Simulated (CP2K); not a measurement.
**CH4AlNO (SMILES [OH][Al]1[CH2][NH]1): PM3**

What is the vertical ionisation energy of CH4AlNO at PM3? 

The results are computed with CP2K 2026.2.

2 further runs of the same task are left out: 2 set aside as unsound or not needed.

**1. The system as given**

The species is CH4AlNO (8 atoms), meant as a singlet with charge 0. SMILES: `[OH][Al]1[CH2][NH]1`. Geometry: a GFN2-xTB relaxation, a rough one for these elements and not checked as a minimum. This is one conformer, not always the lowest.

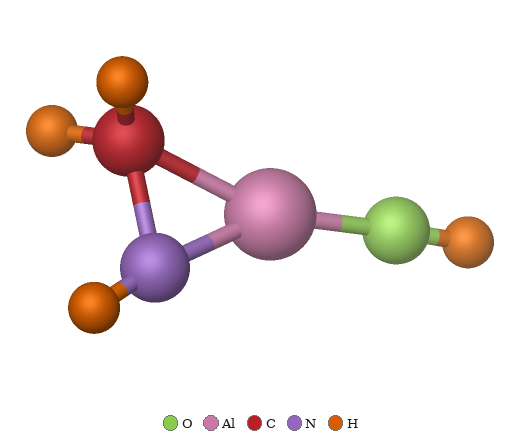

Viewed from a chosen angle; oxygen green, aluminium pink, carbon red, nitrogen purple, hydrogen orange.

**2. Energy and gradient at PM3**

Input file run.inp:

```
&FORCE_EVAL
   METHOD Quickstep
   &DFT
      CHARGE 0
      MULTIPLICITY 1
      &QS
         METHOD PM3
         EPS_DEFAULT 1.0E-10
         &SE
            &COULOMB
               CUTOFF [angstrom] 50
               RC_RANGE [angstrom] 0
            &END
            &EXCHANGE
               CUTOFF [angstrom] 50
               RC_RANGE [angstrom] 0
            &END
         &END
      &END
      # no periodic images
      &POISSON
         PERIODIC NONE
         POISSON_SOLVER ANALYTIC
      &END
      # self-consistent field
      &SCF
         SCF_GUESS ATOMIC
         EPS_SCF 1.0E-06
         MAX_SCF 150
         ADDED_MOS 8
         &DIAGONALIZATION
            ALGORITHM STANDARD
         &END
         &MIXING
            METHOD DIRECT_P_MIXING
            ALPHA 0.4
         &END
      &END
      # extra output
      &PRINT
         &MOMENTS
            PERIODIC F
            REFERENCE COM
            MAX_MOMENT 1
         &END
         &MO ON
            ENERGIES T
            OCCUPATION_NUMBERS T
            NDIGITS 6
            &EACH
               QS_SCF 0
            &END
            ADD_LAST NUMERIC
         &END
         &HIRSHFELD OFF
         &END
      &END
   &END
   # structure
   &SUBSYS
      &CELL
         ABC [angstrom] 14.8 16.7 15.8
         PERIODIC NONE
      &END
      &COORD
         UNIT bohr
         O     -1.4267243     3.4695750    -2.5704811
         Al    -0.4972814     1.0655410    -0.8643229
         C      1.2620536    -0.8058170     1.7401165
         N     -0.5059364    -2.1827660    -0.1518584
         H     -2.0294903     4.8467129    -3.5459766
         H      3.2310159    -1.3946746     1.6110482
         H      0.6348913    -0.9267973     3.6987420
         H     -0.6685284    -4.0717929     0.0827133
      &END
      &TOPOLOGY
         &CENTER_COORDINATES
         &END
      &END
   &END
   # extra output
   &PRINT
      &FORCES ON
      &END
   &END
&END

&GLOBAL
   PROJECT run
   RUN_TYPE ENERGY_FORCE
   PRINT_LEVEL MEDIUM
&END
```

Command:

```
$ OMP_NUM_THREADS=1 cp2k.psmp run.inp > run.out
```

What it wrote:

```text
CP2K| version string:                                       CP2K version 2026.2
[...]
 GLOBAL| Method name                                                        CP2K
[...]
 GLOBAL| Run type                                                   ENERGY_FORCE
[...]
                             - Atoms:                                          8
[...]
                             - Spherical basis functions:                     20
[...]
 Number of electrons:                                                         22
[...]
     1 P_Mix/Diag. 0.40E+00    0.0     0.85046292       -20.0658572456 -2.01E+01
[...]
    19 DIIS/Diag.  0.34E-06    0.0     0.00000075       -25.2215890480 -8.94E-12
  *** SCF run converged in    19 steps ***
  Core-core repulsion energy [eV]:                           1091.85080403535699
  Core Hamiltonian energy [eV]:                             -1103.62126041200554
  Two-electron integral energy [eV]:                        -1349.08776936286745
  Electronic energy [eV]:                                   -1778.16514509343915
  Total energy [eV]:                                         -686.31434105808250
  Atomic reference energy [eV]:                               684.72174095009086
  Heat of formation [kcal/mol]:                               -36.72623387724100
[...]
 SE_DIPOLE| Moment [Debye]          0.54047895       0.42863491       0.48159579
 SE_DIPOLE| Derivative [a.u.]       0.00000000       0.00000000       0.00000000
 ENERGY| Total FORCE_EVAL ( QS ) energy [hartree]            -25.221589048025468
 FORCES| Atomic forces [hartree/bohr]
 FORCES|   Atom     x               y               z               |f|
 FORCES|      1 -1.85447340E-02  5.03309688E-02 -3.43062696E-02   6.36712942E-02
 FORCES|      2  1.06593324E-02 -4.49875217E-02  2.42105224E-02   5.21885799E-02
 FORCES|      3 -3.02479435E-02 -2.96588052E-02 -3.07513373E-02   5.23471829E-02
 FORCES|      4  3.43148925E-02  1.13156110E-02  4.03469043E-02   5.41611261E-02
 FORCES|      5  9.28313392E-03 -2.28973395E-02  1.59345775E-02   2.94002635E-02
 FORCES|      6 -8.69120168E-04  4.59548744E-03 -3.72623204E-03   5.97985617E-03
 FORCES|      7 -2.31522493E-03  4.85267903E-03 -2.75593607E-03   6.04184937E-03
 FORCES|      8 -2.28033618E-03  2.64489202E-02 -8.95222924E-03   2.80158477E-02
 FORCES| Sum    -8.32667268E-17 -4.82253126E-16  2.32452946E-16
 FORCES| Total atomic force                                       5.41789440E-16
[...]
```

It took 0.22 s on 1 thread of Arm Neoverse V2, shared host.

**3. The doublet cation**

Input file job.inp:

```
&GLOBAL
  PROJECT_NAME job
  RUN_TYPE ENERGY_FORCE
  PRINT_LEVEL MEDIUM
&END GLOBAL
&FORCE_EVAL
  METHOD QUICKSTEP
  &DFT
    CHARGE 1
    MULTIPLICITY 2
    UKS T
    &QS
      METHOD PM3
      EPS_DEFAULT 1.0E-10
      &SE
        &COULOMB
          CUTOFF [angstrom] 50
          RC_RANGE [angstrom] 0
        &END COULOMB
        &EXCHANGE
          CUTOFF [angstrom] 50
          RC_RANGE [angstrom] 0
        &END EXCHANGE
      &END SE
    &END QS
    &POISSON
      PERIODIC NONE
      POISSON_SOLVER ANALYTIC
    &END POISSON
    &SCF
      SCF_GUESS ATOMIC
      EPS_SCF 1.0E-06
      MAX_SCF 50
      &OT ON
        MINIMIZER DIIS
        PRECONDITIONER FULL_ALL
      &END OT
      &OUTER_SCF
        EPS_SCF 1.0E-06
        MAX_SCF 5
      &END OUTER_SCF
    &END SCF
    &PRINT
      &MOMENTS
        PERIODIC F
        REFERENCE COM
        MAX_MOMENT 1
      &END MOMENTS
      &MO_CUBES
        NLUMO 3
        NHOMO -1
        WRITE_CUBE F
      &END MO_CUBES
      &HIRSHFELD OFF
      &END HIRSHFELD
    &END PRINT
  &END DFT
  # atoms, cell and kinds
  &SUBSYS
    &CELL
      ABC [angstrom] 14.8 16.7 15.8
      PERIODIC NONE
    &END CELL
    &COORD
      UNIT bohr
      O     -1.4267243     3.4695750    -2.5704811
      Al    -0.4972814     1.0655410    -0.8643229
      C      1.2620536    -0.8058170     1.7401165
      N     -0.5059364    -2.1827660    -0.1518584
      H     -2.0294903     4.8467129    -3.5459766
      H      3.2310159    -1.3946746     1.6110482
      H      0.6348913    -0.9267973     3.6987420
      H     -0.6685284    -4.0717929     0.0827133
    &END COORD
    &TOPOLOGY
      &CENTER_COORDINATES
      &END CENTER_COORDINATES
    &END TOPOLOGY
  &END SUBSYS
  # extra output
  &PRINT
    &FORCES ON
    &END FORCES
  &END PRINT
&END FORCE_EVAL
```

Command:

```
$ OMP_NUM_THREADS=1 cp2k.psmp -i job.inp -o job.out
```

What it wrote:

```text
CP2K| version string:                                       CP2K version 2026.2
[...]
 GLOBAL| Method name                                                        CP2K
[...]
 GLOBAL| Run type                                                   ENERGY_FORCE
[...]
                             - Atoms:                                          8
[...]
                             - Spherical basis functions:                     20
[...]
 Number of electrons:                                                         11
[...]
     1 OT DIIS     0.15E+00    0.0     0.23696305       -21.0664603051 -2.11E+01
[...]
     5 OT DIIS     0.15E+00    0.0     0.00000065       -24.9289092465 -4.27E-10
  *** SCF run converged in     5 steps ***
  Core-core repulsion energy [eV]:                           1091.85080403535699
  Core Hamiltonian energy [eV]:                             -1071.72608603358026
  Two-electron integral energy [eV]:                        -1396.94967326652863
  Electronic energy [eV]:                                   -1770.20092266684424
  Total energy [eV]:                                         -678.35011863148759
  Atomic reference energy [eV]:                               684.72174095009086
  Heat of formation [kcal/mol]:                               146.93311288642786
[...]
 SE_DIPOLE| Moment [Debye]          0.63884421       1.88300655       0.28863174
 SE_DIPOLE| Derivative [a.u.]       0.00000000       0.00000000       0.00000000
 *** WARNING in qs_scf_post_se.F:140 :: Printing of MO cube files not ***
 *** implemented for Semi-Empirical method.                           ***
 ENERGY| Total FORCE_EVAL ( QS ) energy [hartree]            -24.928909246662222
 FORCES| Atomic forces [hartree/bohr]
 FORCES|   Atom     x               y               z               |f|
 FORCES|      1 -9.14409672E-03  2.41341266E-02 -1.57100056E-02   3.02138188E-02
 FORCES|      2  1.08357019E-02  2.42715360E-02  8.29987840E-03   2.78461465E-02
 FORCES|      3 -4.52577288E-02 -1.83309784E-02 -5.19356549E-02   7.12853354E-02
 FORCES|      4  4.18723667E-02 -4.03767284E-02  6.13742956E-02   8.45599163E-02
 FORCES|      5  6.53503331E-03 -1.71715633E-02  1.07985641E-02   2.13114578E-02
 FORCES|      6  2.15159162E-03  1.01518322E-03 -2.70002669E-03   3.59862301E-03
 FORCES|      7 -2.66857902E-03  1.85110031E-03  9.75011255E-04   3.39094873E-03
 FORCES|      8 -4.32428893E-03  2.46073240E-02 -1.11020622E-02   2.73400010E-02
 FORCES| Sum     4.38885039E-16 -5.51642065E-16  7.49400542E-16
 FORCES| Total atomic force                                       1.02884898E-15
[...]
```

Run time: 0.82 s. Hardware: 1 thread of Arm Neoverse V2, shared host.

**4. Summary of results**

Level: PM3.

| quantity | value |
| --- | --- |
| singlet CH4AlNO: total energy | -25.22159 Eh |
| singlet CH4AlNO: dipole moment | 0.84 D |
| singlet CH4AlNO: HOMO energy | -8.92 eV |
| singlet CH4AlNO: LUMO energy | -1.33 eV |
| singlet CH4AlNO: HOMO–LUMO gap | 7.59 eV |
| singlet CH4AlNO: heat of formation at this unrelaxed shape | -36.7 kcal/mol |
| singlet CH4AlNO: largest force on an atom | 3.274 eV/Å |
| doublet cation: total energy | -24.92891 Eh |
| doublet cation: heat of formation at this unrelaxed shape | 146.9 kcal/mol |
| doublet cation: largest force on an atom | 4.348 eV/Å |
| vertical ionisation energy (to the doublet cation) | 7.964 eV |

In words: The vertical ionisation energy comes to 7.96 eV (768 kJ/mol). The largest force (singlet CH4AlNO) is 3.27 eV/Å: the shape isn't a stationary point for this species at this level.
